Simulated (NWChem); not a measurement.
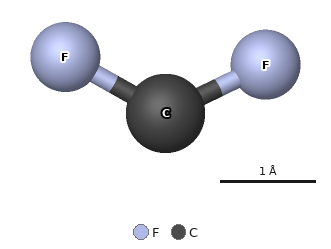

The structure (ball-and-stick view, seen at an oblique angle). Bond lengths as drawn: C–F 1.21 Å.

CF$_{2}$ (charge +1): energy and gradient calculation (part 1 of 2)

The run: energy and gradient calculation of CF$_{2}$, charge +1, multiplicity 2. Method and program: B3LYP/STO-3G, UKS (NWChem 7.3.0).

The geometry comes from this level: PBE0-D4/def2-TZVP.

### Input
```
start run
memory 2200 mb
charge 1

geometry units angstrom noautosym nocenter noautoz
F        0.379110       0.972980       0.316190
C        0.275710      -0.221360       0.127270
F       -0.654830      -0.751620      -0.443470
end

basis spherical bse
* library STO-3G
end

dft
xc b3lyp
mult 2
grid xfine
convergence energy 1e-08
maxiter 100
mulliken
end

task dft gradient
```

Hardware: 1 thread of Intel Xeon @ 2.50GHz (Skylake/Cascade Lake), 32 GiB of memory available, shared host.

Run as:
```bash
nwchem run.nw > run.out
```

### What the program printed
```
Northwest Computational Chemistry Package (NWChem) 7.3.0
             --------------------------------------------------------

           Job information
           ---------------

    nwchem branch   = 7.3.0
    use scalapack   = T
    input           = run.nw
    prefix          = run.
    data base       = ./run.db
    status          = startup
    nproc           =        1

           Memory information
           ------------------

    heap     =     72089598 doubles =      550.0 Mbytes
    stack    =     72089595 doubles =      550.0 Mbytes
    global   =    144179200 doubles =     1100.0 Mbytes (distinct from heap & stack)
    total    =    288358393 doubles =     2200.0 Mbytes
    verify   = yes
    hardfail = no

           Directory information
           ---------------------

  0 permanent = .
  0 scratch   = .

                                NWChem Input Module
                                -------------------

 Scaling coordinates for geometry "geometry" by  1.889725989
 (inverse scale =  0.529177249)

                             Geometry "geometry" -> ""
                             -------------------------

 Output coordinates in angstroms (scale by  1.889725989 to convert to a.u.)

  No.       Tag          Charge          X              Y              Z
 ---- ---------------- ---------- -------------- -------------- --------------
    1 F                    9.0000     0.37911000     0.97298000     0.31619000
    2 C                    6.0000     0.27571000    -0.22136000     0.12727000
    3 F                    9.0000    -0.65483000    -0.75162000    -0.44347000

      Atomic Mass
      -----------

      F                 18.998400
      C                 12.000000

 Effective nuclear repulsion energy (a.u.)      67.0332615488

            Nuclear Dipole moment (a.u.)
            ----------------------------
        X                 Y               Z
 ---------------- ---------------- ----------------
    -1.5632191323     1.2549292345    -0.7216863550

            XYZ format geometry
            -------------------
     3
 geometry
 F                     0.37911000     0.97298000     0.31619000
 C                     0.27571000    -0.22136000     0.12727000
 F                    -0.65483000    -0.75162000    -0.44347000

 ==============================================================================
                                internuclear distances
 ------------------------------------------------------------------------------
       center one      |      center two      | atomic units |  angstroms
 ------------------------------------------------------------------------------
    2 C                |   1 F                |     2.29338  |     1.21360
    3 F                |   2 C                |     2.29337  |     1.21360
 ------------------------------------------------------------------------------
                         number of included internuclear distances:          2
 ==============================================================================

 ==============================================================================
                                 internuclear angles
 ------------------------------------------------------------------------------
        center 1       |       center 2       |       center 3       |  degrees
 ------------------------------------------------------------------------------
    1 F                |   2 C                |   3 F                |   124.65
 ------------------------------------------------------------------------------
                            number of included internuclear angles:          1
 ==============================================================================

 Summary of "ao basis" -> "" (spherical)
 ------------------------------------------------------------------------------
       Tag                 Description            Shells   Functions and Types
 ---------------- ------------------------------  ------  ---------------------
 *                           STO-3G                   on all atoms

                                 NWChem DFT Module
                                 -----------------

                      Basis "ao basis" -> "ao basis" (spherical)
                      -----
  [basis functions not shown]

 Summary of "ao basis" -> "ao basis" (spherical)
 ------------------------------------------------------------------------------
       Tag                 Description            Shells   Functions and Types
 ---------------- ------------------------------  ------  ---------------------
 F                           STO-3G                  3        5   2s1p
 C                           STO-3G                  3        5   2s1p

 Summary of "ao basis" -> "ao basis" (spherical)
 ------------------------------------------------------------------------------
       Tag                 Description            Shells   Functions and Types
 ---------------- ------------------------------  ------  ---------------------
 F                           STO-3G                  3        5   2s1p
 C                           STO-3G                  3        5   2s1p

  Caching 1-el integrals
  itol2e modified to match energy
  convergence criterion.
  tol_rho modified to match energy
  convergence criterion.

            General Information
            -------------------
          SCF calculation type: DFT
          Wavefunction type:  spin polarized.
          No. of atoms     :     3
          No. of electrons :    23
           Alpha electrons :    12
            Beta electrons :    11
          Charge           :     1
          Spin multiplicity:     2
          Use of symmetry is: off; symmetry adaption is: off
          Maximum number of iterations: 100
          AO basis - number of functions:    15
                     number of shells:     9
          Convergence on energy requested:  1.00D-08
          Convergence on density requested:  1.00D-05
          Convergence on gradient requested:  5.00D-04

              XC Information
              --------------
                         B3LYP Method XC Potential
                     Hartree-Fock (Exact) Exchange  0.200
                        Slater Exchange Functional  0.800 local
                    Becke 1988 Exchange Functional  0.720 non-local
              Lee-Yang-Parr Correlation Functional  0.810
                  VWN I RPA Correlation Functional  0.190 local

             Grid Information
             ----------------
          Grid used for XC integration:  xfine
          Radial quadrature: Mura-Knowles
          Angular quadrature: Lebedev.
          Tag              B.-S. Rad. Rad. Pts. Rad. Cut. Ang. Pts.
          ---              ---------- --------- --------- ---------
          F                   0.50      100           6.0      1454
          C                   0.70      100           5.0      1454
          Grid pruning is: on
          Number of quadrature shells:   300
          Spatial weights used:  Erf1

          Convergence Information
          -----------------------
          Convergence aids based upon iterative change in
          total energy or number of iterations.
          Levelshifting, if invoked, occurs when the
          HOMO/LUMO gap drops below (HL_TOL):  1.00D-02
          DIIS, if invoked, will attempt to extrapolate
          using up to (NFOCK): 10 stored Fock matrices.

                    Damping( 0%)  Levelshifting(0.5)       DIIS
                  --------------- ------------------- ---------------
          dE  on:    start            ASAP                start
          dE off:    2 iters        100 iters           100 iters

      Screening Tolerance Information
      -------------------------------
          Density screening/tol_rho:  1.00D-11
          AO Gaussian exp screening on grid/accAOfunc:  18
          CD Gaussian exp screening on grid/accCDfunc:  20
          XC Gaussian exp screening on grid/accXCfunc:  20
          Schwarz screening/accCoul:  1.00D-09

      Superposition of Atomic Density Guess
      -------------------------------------

 Sum of atomic energies:        -233.18112585

 Renormalizing density from      24.00 to     23

      Non-variational initial energy
      ------------------------------

 Total energy =    -227.572632
 1-e energy   =    -442.307394
 2-e energy   =     147.701501
 HOMO         =      -0.475936
 LUMO         =      -0.221768

   Time after variat. SCF:      0.0

     ---------------------------------------------
      Total Density - Mulliken Population Analysis
     ---------------------------------------------

    Atom       Charge   Shell Charges
 -----------   ------   -------------------------------------------------------
    1 F    9     9.23   2.00  1.91  5.32
    2 C    6     4.54   2.00  1.17  1.37
    3 F    9     9.23   2.00  1.91  5.32

     --------------------------------------------
      Spin Density - Mulliken Population Analysis
     --------------------------------------------

    Atom       Charge   Shell Charges
 -----------   ------   -------------------------------------------------------
    1 F    9     0.12   0.00  0.00  0.12
    2 C    6     0.75   0.00  0.40  0.35
    3 F    9     0.12   0.00  0.00  0.12
   Time prior to 1st pass:      0.0

 Grid_pts file          = ./run.gridpts.0
 Record size in doubles =  12289        No. of grid_pts per rec  =   3070
 Max. records in memory =    158        Max. recs in file   = *********

           Memory utilization after 1st SCF pass:
           Heap Space remaining (MW):       36.59            36592390
          Stack Space remaining (MW):       72.09            72089308

   convergence    iter        energy       DeltaE   RMS-Dens  Diis-err    time
 ---------------- ----- ----------------- --------- --------- ---------  ------
 d= 0,ls=0.0,diis     1   -233.7715320700 -3.01D+02  7.09D-02  2.87D-01     0.4
                                                     8.26D-02  3.17D-01
 d= 0,ls=0.0,diis     2   -233.4687220390  3.03D-01  3.89D-02  8.05D-01     0.7
                                                     5.11D-02  1.02D+00
 d= 0,ls=0.0,diis     3   -233.9893925787 -5.21D-01  1.90D-03  9.82D-05     1.0
                                                     1.34D-03  1.98D-04
 d= 0,ls=0.0,diis     4   -233.9895807795 -1.88D-04  4.57D-04  3.81D-06     1.3
                                                     4.00D-04  7.01D-06
 d= 0,ls=0.0,diis     5   -233.9895941792 -1.34D-05  1.18D-04  9.56D-07     1.6
                                                     6.54D-05  2.26D-08
 d= 0,ls=0.0,diis     6   -233.9895948808 -7.02D-07  1.91D-05  1.68D-08     1.9
                                                     1.89D-05  2.18D-08
 d= 0,ls=0.0,diis     7   -233.9895948806  2.26D-10  1.09D-05  3.23D-08     2.2
                                                     1.11D-05  3.53D-08
 d= 0,ls=0.0,diis     8   -233.9895949026 -2.20D-08  1.88D-06  1.38D-10     2.5
                                                     2.45D-06  3.43D-10
 d= 0,ls=0.0,diis     9   -233.9895949029 -3.66D-10  1.01D-07  1.34D-12     2.8
                                                     5.72D-08  9.74D-13

         Total DFT energy =     -233.989594902939
      One electron energy =     -447.700437155320
           Coulomb energy =      172.417785481556
    Exchange-Corr. energy =      -25.740204777992
 Nuclear repulsion energy =       67.033261548817

 Numeric. integr. density =       22.999999999875

     Total iterative time =      2.8s

                    DFT Final Alpha Molecular Orbital Analysis
                    ------------------------------------------

 Vector    1  Occ=1.000000D+00  E=-2.506941D+01
              MO Center= -1.5D-01,  9.8D-02, -6.9D-02, r^2= 1.2D+00
   Bfn.  Coefficient  Atom+Function         Bfn.  Coefficient  Atom+Function
  ----- ------------  ---------------      ----- ------------  ---------------
    11      0.708170  3 F  s                  1      0.697634  1 F  s

 Vector    2  Occ=1.000000D+00  E=-2.506931D+01
              MO Center= -1.3D-01,  1.2D-01, -5.8D-02, r^2= 1.2D+00
   Bfn.  Coefficient  Atom+Function         Bfn.  Coefficient  Atom+Function
  ----- ------------  ---------------      ----- ------------  ---------------
     1      0.708210  1 F  s                 11     -0.697674  3 F  s

 Vector    3  Occ=1.000000D+00  E=-1.068135D+01
              MO Center=  2.8D-01, -2.2D-01,  1.3D-01, r^2= 2.8D-02
   Bfn.  Coefficient  Atom+Function         Bfn.  Coefficient  Atom+Function
  ----- ------------  ---------------      ----- ------------  ---------------
     6      0.992055  2 C  s                  7      0.032553  2 C  s

 Vector    4  Occ=1.000000D+00  E=-1.746464D+00
              MO Center= -7.1D-02,  5.7D-02, -3.3D-02, r^2= 1.1D+00
   Bfn.  Coefficient  Atom+Function         Bfn.  Coefficient  Atom+Function
  ----- ------------  ---------------      ----- ------------  ---------------
     2      0.573843  1 F  s                 12      0.573865  3 F  s
     7      0.240113  2 C  s                  1     -0.158932  1 F  s
    11     -0.158938  3 F  s                  4     -0.152982  1 F  py
     6     -0.116647  2 C  s                 13      0.115908  3 F  px
    14      0.078104  3 F  py                15      0.072424  3 F  pz

 Vector    5  Occ=1.000000D+00  E=-1.681733D+00
              MO Center= -5.2D-02,  4.2D-02, -2.4D-02, r^2= 1.2D+00
   Bfn.  Coefficient  Atom+Function         Bfn.  Coefficient  Atom+Function
  ----- ------------  ---------------      ----- ------------  ---------------
     2      0.630845  1 F  s                 12     -0.630824  3 F  s
     1     -0.171853  1 F  s                 11      0.171847  3 F  s
     9      0.144539  2 C  py                 4     -0.141361  1 F  py
    13     -0.110219  3 F  px                 8      0.086653  2 C  px
    15     -0.067568  3 F  pz                10      0.063666  2 C  pz

 Vector    6  Occ=1.000000D+00  E=-1.010068D+00
              MO Center= -8.9D-02,  7.2D-02, -4.1D-02, r^2= 1.6D+00
   Bfn.  Coefficient  Atom+Function         Bfn.  Coefficient  Atom+Function
  ----- ------------  ---------------      ----- ------------  ---------------
     7      0.574127  2 C  s                  2     -0.473822  1 F  s
    12     -0.473826  3 F  s                  4     -0.410723  1 F  py
    13      0.314156  3 F  px                14      0.200474  3 F  py
    15      0.195057  3 F  pz                 6     -0.172250  2 C  s
     1      0.100245  1 F  s                 11      0.100246  3 F  s

 Vector    7  Occ=1.000000D+00  E=-9.277325D-01
              MO Center= -1.4D-01,  1.1D-01, -6.3D-02, r^2= 1.6D+00
   Bfn.  Coefficient  Atom+Function         Bfn.  Coefficient  Atom+Function
  ----- ------------  ---------------      ----- ------------  ---------------
     4      0.521026  1 F  py                13      0.462679  3 F  px
     2      0.360312  1 F  s                 12     -0.360308  3 F  s
     9     -0.322764  2 C  py                15      0.260793  3 F  pz
     8     -0.193501  2 C  px                10     -0.142170  2 C  pz
     3     -0.116922  1 F  px                 1     -0.072298  1 F  s
```

The NWChem run behind this (3 atoms in its input) took 3.9 s on one thread of Intel Xeon Platinum 8259CL (Skylake/Cascade Lake). The machine was shared with other jobs, which can slow a run.
